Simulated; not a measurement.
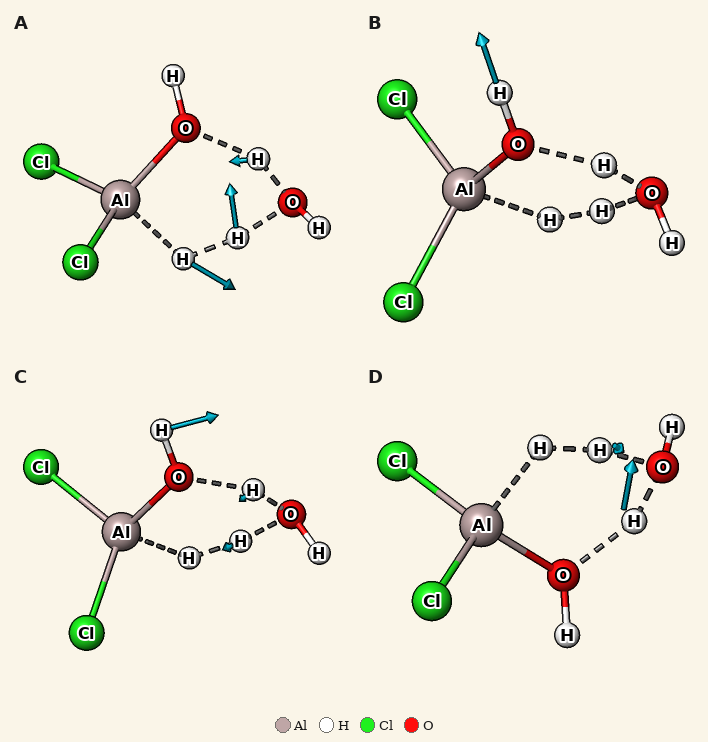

4 normal modes of one molecule or complex, as arrows. Broken sticks mark bonds that form or break. Harmonic vibrations computed with RKS PBE0-D4/def2-TZVP at a stationary point of the same level. It is a saddle point of order 1.

### Match the panels to the wavenumbers 804 cm⁻¹, 1792 cm⁻¹, 2417 cm⁻¹, 3934 cm⁻¹.

A: 1792 cm⁻¹
B: 3934 cm⁻¹
C: 804 cm⁻¹
D: 2417 cm⁻¹

The PBE0-D4/def2-TZVP vibrational analysis behind this (10 atoms in its input) took 1.8 min (wall time) on 8 threads of virtual AMD Turin. The host was shared, and the program was a development build.
